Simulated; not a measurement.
## HfSi (model cell, started as CsCl type), mode at q = (0, -0.5, -0.5) of 89.2i cm⁻¹, pattern of space group no. 10: energy from the parent against largest atomic shift, fitted and tested on a withheld row

System: HfSi (model cell, started as CsCl type), mode at q = (0, -0.5, -0.5) of 89.2i cm⁻¹, pattern of space group no. 10, 2 Hf and 2 Si in the cell. Cell as run: a = 3.223, b = 4.558, c = 4.558 Å, angles 90.0, 90.0, 90.0°, 4 atoms. From the study “HfSi (model cell, started as CsCl type): following an unstable mode”.

Method: DFT LDA, scalar-relativistic, plane waves, PAW. Settings shared by all rows: cutoff 420 eV, Methfessel-Paxton occupations, smearing width 0.2 eV. Each path keeps the symmetry of its pattern, so a lower phase may lie along a pattern not tried. Spin-orbit coupling is left out, which can matter for the heavy elements here. The starting cell was built on a prototype and not taken from a measurement, so the phase need not exist.

Results; the value marked ? is withheld:

| largest atomic shift (Å) | energy from the parent (meV/atom) |
| --- | --- |
| 0 | 0.00 |
| 0.04 | ? |
| 0.08 | -3.96 |
| 0.14 | -10.86 |
| 0.22 | -19.00 |
| 0.32 | -17.38 |
| 0.45 | 31.78 |

Q: What energy from the parent should the row at largest atomic shift = 0.04 Å hold? Fit a suitable law to the other rows.

**Law.** Measured from the parent, where it is zero, the energy is expanded in even powers of the amplitude, as for a mode whose two signs are alike. In symbols, E = c2 u² + c4 u⁴ + c6 u⁶, with energy from the parent in meV/atom.

**Fit.** Least squares on 5 rows gives c2 = -636.172, c4 = 5222.89 and c6 = -6451.6.

| largest atomic shift (Å) | computed | fit | computed − fit |
| --- | --- | --- | --- |
| 0.08 | -3.96 | -3.859 | -0.101 |
| 0.14 | -10.86 | -10.511 | -0.349 |
| 0.22 | -19.00 | -19.287 | 0.287 |
| 0.32 | -17.38 | -17.305 | -0.075 |
| 0.45 | 31.78 | 31.774 | 0.006 |

The quadratic term is negative, so the parent is unstable along this mode; the fit's minimum lies at u = 0.265 Å, 21.2 meV/atom down.

**Prediction.** At largest atomic shift = 0.04 Å the law predicts -1.005 meV/atom. The computed value is -0.98 meV/atom, 0.025 above the prediction. The row lies between zero, where the law vanishes, and the first fitted row, so this is an interpolation. The miss is smaller than the rms residual of the fit, 0.210.

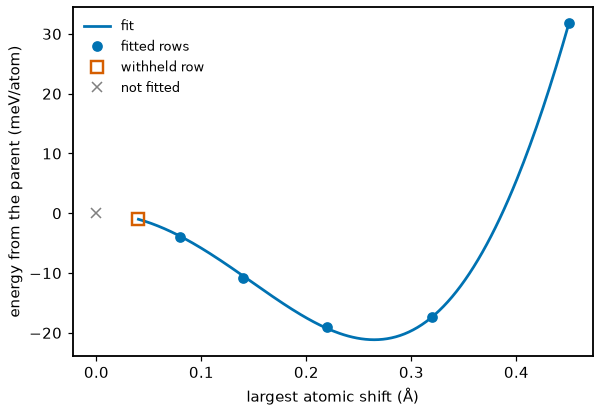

The rows, the fitted law and the withheld row.

Wall times in the study that this comes from, which may hold more runs than are used here (LDA, HfSi, cutoff 420 eV), all on 4 threads of Arm Neoverse V2, shared host:

| run | atoms | k-mesh | q-mesh | runs | wall time |
| --- | --- | --- | --- | --- | --- |
| SCF | 2 | 6×6×6 | – | 1 | 0.39 s |
| cell relaxation | 2 | 14×14×14 | – | 1 | 5 s |
| SCF | 2 | 14×14×14 | – | 1 | 1 s |
| cell relaxation | 2 | 16×16×16 | – | 1 | 5.6 s |
| DFPT phonons | 2 | 16×16×16 | – | 1 | 15 s |
| DFPT phonons | 2 | 16×16×16 | 4×4×4 | 1 | 11 min |
| SCF | 8 | 12×8×4 | – | 8 | 16 to 19 s each |
| cell relaxation | 8 | 12×8×4 | – | 1 | 5.3 min |
| cell relaxation | 2 | 12×12×16 | – | 2 | 9 to 9.1 s each |
| DFPT phonons | 2 | 12×12×16 | – | 2 | 31 s each |
| SCF | 4 | 14×10×10 | – | 23 | 5.8 to 15 s each |
| cell relaxation | 4 | 14×10×10 | – | 2 | 2.7 to 3.1 min each |
| cell relaxation | 4 | 10×10×14 | – | 1 | 18 s |
| DFPT phonons | 4 | 10×10×14 | – | 1 | 3.2 min |

[Hosts, paths, dates, database ids (printed as entryN), source tags and the programs' standing remarks are cut or masked in the printed files.]
